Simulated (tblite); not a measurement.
# C$_{4}$H$_{5}$Cl$_{2}$NO: geometry relaxation

System: C$_{4}$H$_{5}$Cl$_{2}$NO, SMILES N#CC[C@H](O)C(Cl)Cl.
Method: GFN2-xTB geometry optimisation, gas phase (tblite 0.8.0).

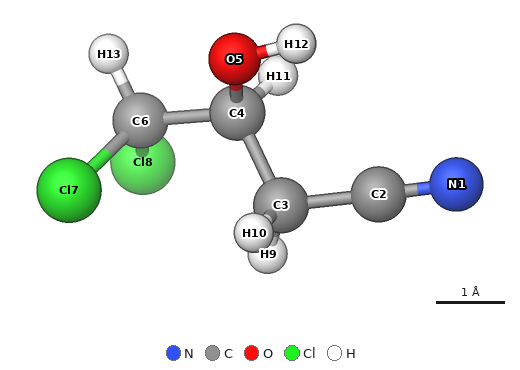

**Figure 1.** The input geometry (ball-and-stick view, seen at a tilt; atoms are numbered from 1 in the order of the input). Bond lengths as drawn: C–C 1.46 to 1.55 Å, C–Cl 1.78 Å, C–H 1.09 to 1.10 Å, C–N 1.17 Å, C–O 1.45 Å and H–O 0.97 Å.

**Input**
```
{"job": {"xc": "GFN2-xTB", "basis": "xTB", "kind": "relax"}, "charge": 0, "multiplicity": 1}
N      3.233400     0.322100    -0.356800
C      2.175600    -0.130500    -0.158300
C      0.847300    -0.675100     0.117300
C     -0.218000     0.436100    -0.084400
O     -0.189900     1.337000     1.047800
C     -1.658900    -0.115700    -0.248600
Cl    -2.114100    -1.261300     1.039200
Cl    -1.849400    -0.903100    -1.829100
H      0.669200    -1.513800    -0.566300
H      0.808600    -1.057300     1.144300
H      0.016400     1.032600    -0.962600
H      0.654400     1.820700     1.027300
H     -2.379000     0.708800    -0.187700
```

The first line tells a small driver script what to run in tblite; the rest is the geometry in Å.

Run on 1 CPU thread, shared host.

Command:
```bash
OMP_NUM_THREADS=1 python <driver script> task.json out
```

**The program's output**
```
step      E/eV     max force
  0    -738.77400    3.064
  1    -738.63664    9.009
  2    -738.85270    0.632
  3    -738.86405    0.333
  4    -738.88338    0.267
  5    -738.88810    0.228
  6    -738.89651    0.175
  7    -738.89993    0.156
  8    -738.90323    0.147
  9    -738.90512    0.119
 10    -738.90666    0.088
 11    -738.90774    0.096
 12    -738.90883    0.108
 13    -738.90996    0.096
 14    -738.91095    0.068
 15    -738.91161    0.061
 16    -738.91208    0.063
 17    -738.91253    0.053
 18    -738.91295    0.048
 19    -738.91328    0.044
 20    -738.91357    0.041
 21    -738.91386    0.046
 22    -738.91422    0.054
 23    -738.91461    0.062
 24    -738.91500    0.071
 25    -738.91538    0.064
 26    -738.91578    0.059
 27    -738.91624    0.066
 28    -738.91671    0.059
 29    -738.91709    0.037
 30    -738.91709    0.037
 31    -738.91722    0.028
 32    -738.91745    0.031
 33    -738.91749    0.090
 34    -738.91763    0.030
 35    -738.91781    0.035
 36    -738.91792    0.034
 37    -738.91806    0.033
 38    -738.91827    0.035
 39    -738.91850    0.035
 40    -738.91871    0.039
 41    -738.91889    0.034
 42    -738.91908    0.036
 43    -738.91932    0.049
 44    -738.91959    0.052
 45    -738.91986    0.047
 46    -738.92009    0.041
 47    -738.92031    0.042
 48    -738.92053    0.040
 49    -738.92075    0.049
 50    -738.92097    0.050
 51    -738.92119    0.036
 52    -738.92138    0.037
 53    -738.92156    0.038
 54    -738.92174    0.037
 55    -738.92191    0.032
 56    -738.92206    0.041
 57    -738.92221    0.050
 58    -738.92244    0.054
 59    -738.92279    0.074
 60    -738.92319    0.080
 61    -738.92349    0.051
 62    -738.92366    0.030
 63    -738.92377    0.026
 64    -738.92387    0.028
 65    -738.92396    0.064
 66    -738.92404    0.024
 67    -738.92411    0.021
 68    -738.92421    0.022
 69    -738.92430    0.023
 70    -738.92436    0.021
 71    -738.92440    0.017
 72    -738.92443    0.012
 73    -738.92445    0.011
 74    -738.92447    0.011
 75    -738.92448    0.007
 76    -738.92449    0.006
 77    -738.92450    0.009
 78    -738.92450    0.010
 79    -738.92451    0.008
 80    -738.92451    0.005
 81    -738.92452    0.004
```

**Trajectory as extended XYZ (Å, eV, eV/Å), 12 frames, from step=0 to step=81**
```
13
Properties=species:S:1:pos:R:3:forces:R:3 step=0 energy=-738.77400
N     3.2334    0.3221   -0.3568   -2.8040  -1.1360   0.4880
C     2.1756   -0.1305   -0.1583    2.0550   0.7760  -0.2200
C     0.8473   -0.6751    0.1173    0.3420   0.2470  -0.3860
C    -0.2180    0.4361   -0.0844    0.0470   0.2210   1.1650
O    -0.1899    1.3370    1.0478   -0.0380  -0.5450  -0.7940
C    -1.6589   -0.1157   -0.2486    0.3220   0.2970   0.3410
Cl   -2.1141   -1.2613    1.0392    0.2210   0.1180  -0.1100
Cl   -1.8494   -0.9031   -1.8291    0.1260   0.0690   0.0960
H     0.6692   -1.5138   -0.5663   -0.0220   0.1490   0.0100
H     0.8086   -1.0573    1.1443   -0.0120   0.1610  -0.1070
H     0.0164    1.0326   -0.9626   -0.0230  -0.0560  -0.4710
H     0.6544    1.8207    1.0273   -0.3600  -0.2470   0.0390
H    -2.3790    0.7088   -0.1877    0.1440  -0.0540  -0.0500
13
Properties=species:S:1:pos:R:3:forces:R:3 step=7 energy=-738.89993
N     3.1849    0.3120   -0.3488   -0.0600  -0.0300   0.0420
C     2.1592   -0.1492   -0.1426    0.0750   0.0780  -0.0690
C     0.8406   -0.6709    0.1050    0.0890  -0.0350   0.0160
C    -0.2075    0.4445   -0.0755    0.0290   0.0470  -0.0070
O    -0.2214    1.3171    1.0234   -0.0030   0.0460  -0.1150
C    -1.6278   -0.0993   -0.2230   -0.0720  -0.0400  -0.0360
Cl   -2.0640   -1.2482    1.0465    0.0820  -0.0070   0.1080
Cl   -1.8075   -0.8816   -1.8017    0.0170  -0.0790  -0.1330
H     0.6560   -1.4944   -0.5873   -0.0700  -0.0070  -0.0030
H     0.8053   -1.0384    1.1340   -0.1020  -0.0590  -0.0120
H     0.0061    0.9945   -1.0093    0.0220  -0.0010   0.0450
H     0.6170    1.7933    1.0451    0.0050   0.0180   0.0980
H    -2.3453    0.7209   -0.1836   -0.0120   0.0690   0.0650
13
Properties=species:S:1:pos:R:3:forces:R:3 step=14 energy=-738.91095
N     3.1806    0.3154   -0.3393   -0.0110  -0.0170   0.0150
C     2.1562   -0.1522   -0.1436    0.0260   0.0090   0.0200
C     0.8365   -0.6707    0.1008    0.0140  -0.0190   0.0120
C    -0.2022    0.4510   -0.0866   -0.0160   0.0650  -0.0110
O    -0.2400    1.3411    0.9962    0.0140  -0.0010   0.0100
C    -1.6200   -0.1017   -0.2273   -0.0400  -0.0100  -0.0360
Cl   -2.0168   -1.2357    1.0686    0.0140  -0.0410   0.0310
Cl   -1.8004   -0.8956   -1.8075   -0.0220  -0.0060   0.0510
H     0.6330   -1.4882   -0.5929    0.0010   0.0020  -0.0680
H     0.7749   -1.0564    1.1204    0.0040   0.0040   0.0540
H     0.0189    0.9903   -1.0214    0.0240   0.0400  -0.0470
H     0.6124    1.7844    1.0831    0.0190  -0.0260   0.0040
H    -2.3374    0.7189   -0.1681   -0.0260   0.0010  -0.0350
13
Properties=species:S:1:pos:R:3:forces:R:3 step=22 energy=-738.91422
N     3.1832    0.3087   -0.3229    0.0120  -0.0110   0.0270
C     2.1555   -0.1536   -0.1320    0.0240   0.0330  -0.0090
C     0.8310   -0.6654    0.0967    0.0180   0.0000  -0.0110
C    -0.2032    0.4602   -0.0968   -0.0140   0.0500   0.0130
O    -0.2397    1.3514    0.9848   -0.0090   0.0090   0.0290
C    -1.6217   -0.0999   -0.2282   -0.0050  -0.0170  -0.0350
Cl   -1.9888   -1.2339    1.0802   -0.0250   0.0110   0.0250
Cl   -1.8134   -0.9153   -1.7944    0.0080   0.0050   0.0150
H     0.6314   -1.4709   -0.6125    0.0040  -0.0290  -0.0150
H     0.7603   -1.0555    1.1151   -0.0120  -0.0120  -0.0010
H     0.0267    0.9999   -1.0306   -0.0330  -0.0020  -0.0350
H     0.6254    1.7632    1.0991    0.0120  -0.0250  -0.0150
H    -2.3511    0.7116   -0.1764    0.0200  -0.0110   0.0130
13
Properties=species:S:1:pos:R:3:forces:R:3 step=29 energy=-738.91709
N     3.2039    0.2967   -0.2782   -0.0080   0.0260   0.0130
C     2.1600   -0.1408   -0.1206    0.0130  -0.0310   0.0100
C     0.8297   -0.6513    0.0790   -0.0020  -0.0060  -0.0150
C    -0.2099    0.4701   -0.1096   -0.0240  -0.0200  -0.0010
O    -0.2348    1.3581    0.9748    0.0150   0.0110  -0.0290
C    -1.6247   -0.1026   -0.2242   -0.0290  -0.0170  -0.0050
Cl   -1.9819   -1.2175    1.1072   -0.0050   0.0270  -0.0200
Cl   -1.8182   -0.9404   -1.7783    0.0020   0.0050   0.0370
H     0.6421   -1.4535   -0.6382    0.0100   0.0000  -0.0230
H     0.7406   -1.0531    1.0925    0.0170  -0.0030  -0.0140
H    -0.0013    1.0101   -1.0502    0.0040  -0.0150   0.0270
H     0.6495    1.7209    1.1064   -0.0010   0.0230   0.0180
H    -2.3594    0.7038   -0.1783    0.0080   0.0010   0.0020
13
Properties=species:S:1:pos:R:3:forces:R:3 step=36 energy=-738.91792
N     3.2010    0.3043   -0.2719    0.0290   0.0150   0.0090
C     2.1617   -0.1451   -0.1193   -0.0310   0.0150   0.0020
C     0.8307   -0.6557    0.0755   -0.0010   0.0090   0.0030
C    -0.2093    0.4674   -0.1087   -0.0090   0.0030  -0.0080
O    -0.2341    1.3614    0.9710    0.0050  -0.0200   0.0070
C    -1.6264   -0.1015   -0.2225   -0.0040  -0.0130  -0.0010
Cl   -1.9871   -1.2138    1.1083   -0.0050   0.0160   0.0060
Cl   -1.8199   -0.9431   -1.7737   -0.0040   0.0060   0.0160
H     0.6449   -1.4544   -0.6467   -0.0030   0.0080   0.0030
H     0.7451   -1.0581    1.0885   -0.0070  -0.0330  -0.0050
H    -0.0004    1.0056   -1.0489    0.0070  -0.0020  -0.0170
H     0.6486    1.7263    1.1086    0.0030   0.0000  -0.0110
H    -2.3593    0.7071   -0.1780    0.0190  -0.0040  -0.0030
13
Properties=species:S:1:pos:R:3:forces:R:3 step=44 energy=-738.91959
N     3.1947    0.3322   -0.2419    0.0160   0.0160   0.0100
C     2.1601   -0.1337   -0.1070   -0.0090  -0.0230  -0.0020
C     0.8338   -0.6640    0.0665   -0.0010  -0.0200   0.0020
C    -0.2070    0.4572   -0.1093   -0.0060   0.0330   0.0010
O    -0.2279    1.3523    0.9687   -0.0030   0.0070   0.0270
C    -1.6276   -0.1009   -0.2175   -0.0070   0.0020   0.0050
Cl   -2.0021   -1.1899    1.1274    0.0080  -0.0070   0.0110
Cl   -1.8322   -0.9541   -1.7589   -0.0070  -0.0100   0.0010
H     0.6535   -1.4463   -0.6731    0.0270  -0.0160  -0.0420
H     0.7455   -1.0964    1.0658   -0.0200   0.0050   0.0370
H     0.0025    0.9907   -1.0515   -0.0050   0.0280  -0.0270
H     0.6494    1.7342    1.0932    0.0170  -0.0110  -0.0150
H    -2.3473    0.7193   -0.1803   -0.0110  -0.0030  -0.0090
13
Properties=species:S:1:pos:R:3:forces:R:3 step=51 energy=-738.92119
N     3.1843    0.3599   -0.2034    0.0120  -0.0090   0.0130
C     2.1580   -0.1296   -0.0888   -0.0040   0.0190   0.0180
C     0.8337   -0.6739    0.0548    0.0070   0.0020  -0.0230
C    -0.2064    0.4519   -0.1137    0.0090   0.0100   0.0080
O    -0.2128    1.3395    0.9709    0.0000   0.0210  -0.0040
C    -1.6305   -0.0991   -0.2117    0.0050   0.0100   0.0040
Cl   -2.0064   -1.1656    1.1505    0.0030  -0.0070   0.0100
Cl   -1.8474   -0.9710   -1.7391    0.0040  -0.0270  -0.0220
H     0.6783   -1.4378   -0.7100   -0.0210  -0.0200   0.0010
H     0.7287   -1.1252    1.0458   -0.0070   0.0120  -0.0330
H    -0.0018    0.9920   -1.0545   -0.0060  -0.0110   0.0010
H     0.6626    1.7334    1.0690    0.0140  -0.0030   0.0120
H    -2.3448    0.7260   -0.1877   -0.0160   0.0020   0.0140
13
Properties=species:S:1:pos:R:3:forces:R:3 step=58 energy=-738.92244
N     3.1848    0.3689   -0.1644   -0.0430  -0.0250   0.0170
C     2.1566   -0.1230   -0.0758    0.0100  -0.0090  -0.0040
C     0.8311   -0.6738    0.0383    0.0100   0.0030   0.0100
C    -0.2083    0.4552   -0.1200    0.0290  -0.0160  -0.0050
O    -0.1992    1.3423    0.9665   -0.0090  -0.0040  -0.0390
C    -1.6330   -0.0988   -0.2071    0.0240   0.0180   0.0120
Cl   -2.0012   -1.1535    1.1663    0.0050  -0.0100   0.0160
Cl   -1.8508   -0.9895   -1.7252    0.0000   0.0030  -0.0010
H     0.6844   -1.4352   -0.7326   -0.0040   0.0540   0.0050
H     0.7114   -1.1361    1.0225    0.0170   0.0070  -0.0110
H    -0.0104    0.9948   -1.0627   -0.0160  -0.0040   0.0070
H     0.6816    1.7262    1.0622   -0.0150  -0.0210  -0.0020
H    -2.3514    0.7229   -0.1858   -0.0070   0.0040  -0.0060
13
Properties=species:S:1:pos:R:3:forces:R:3 step=66 energy=-738.92404
N     3.1781    0.3880   -0.0742    0.0090  -0.0100   0.0000
C     2.1528   -0.1161   -0.0440    0.0170   0.0110  -0.0130
C     0.8284   -0.6743    0.0103    0.0050   0.0010   0.0090
C    -0.2096    0.4557   -0.1340    0.0010  -0.0080  -0.0040
O    -0.1826    1.3506    0.9443   -0.0020   0.0000  -0.0160
C    -1.6345   -0.0989   -0.1928   -0.0040   0.0070  -0.0090
Cl   -1.9903   -1.1217    1.2087    0.0080   0.0000   0.0020
Cl   -1.8654   -1.0228   -1.6888   -0.0120  -0.0060  -0.0040
H     0.6992   -1.4017   -0.7943    0.0140   0.0100   0.0040
H     0.6919   -1.1735    0.9733   -0.0170  -0.0100   0.0060
H    -0.0295    0.9887   -1.0842   -0.0010  -0.0020   0.0080
H     0.7103    1.7041    1.0441   -0.0090   0.0010   0.0090
H    -2.3533    0.7225   -0.1862   -0.0100   0.0070   0.0080
13
Properties=species:S:1:pos:R:3:forces:R:3 step=73 energy=-738.92445
N     3.1853    0.3807   -0.0665    0.0100   0.0030   0.0020
C     2.1555   -0.1142   -0.0388   -0.0010  -0.0090   0.0020
C     0.8298   -0.6711    0.0095   -0.0070   0.0070  -0.0030
C    -0.2105    0.4566   -0.1379   -0.0040   0.0030  -0.0040
O    -0.1863    1.3567    0.9362   -0.0020  -0.0050   0.0030
C    -1.6360   -0.0987   -0.1924    0.0030  -0.0030  -0.0040
Cl   -1.9828   -1.1200    1.2127   -0.0020   0.0010   0.0020
Cl   -1.8747   -1.0268   -1.6850   -0.0010   0.0040   0.0030
H     0.7076   -1.3935   -0.8005    0.0020  -0.0040   0.0000
H     0.6862   -1.1773    0.9681    0.0000   0.0050   0.0000
H    -0.0313    0.9868   -1.0896    0.0000   0.0000  -0.0030
H     0.7093    1.6993    1.0495   -0.0070  -0.0010  -0.0030
H    -2.3565    0.7220   -0.1831    0.0090  -0.0030   0.0060
13
Properties=species:S:1:pos:R:3:forces:R:3 step=81 energy=-738.92452
N     3.1878    0.3776   -0.0654    0.0010   0.0000   0.0020
C     2.1568   -0.1148   -0.0387    0.0020  -0.0010  -0.0010
C     0.8303   -0.6699    0.0086   -0.0010   0.0010   0.0000
C    -0.2106    0.4568   -0.1395   -0.0010   0.0010   0.0010
O    -0.1886    1.3559    0.9353    0.0000   0.0000   0.0020
C    -1.6356   -0.0995   -0.1927    0.0000   0.0010  -0.0010
Cl   -1.9817   -1.1208    1.2131    0.0030  -0.0010  -0.0030
Cl   -1.8769   -1.0257   -1.6854   -0.0020   0.0010   0.0010
H     0.7089   -1.3940   -0.8001    0.0000   0.0000   0.0020
H     0.6856   -1.1740    0.9682    0.0010  -0.0010  -0.0010
H    -0.0321    0.9876   -1.0911   -0.0010  -0.0020   0.0000
H     0.7064    1.6993    1.0502    0.0000   0.0010  -0.0030
H    -2.3547    0.7220   -0.1802   -0.0010   0.0000  -0.0010
```

**Summary**

| quantity | value |
| --- | --- |
| outcome | converged |
| total energy | −738.9245 eV |
| wall time | 0.58 s |
| peak memory | 0.19 GiB |

Hardware used: one thread of Arm Neoverse V1. The machine was shared with other jobs.
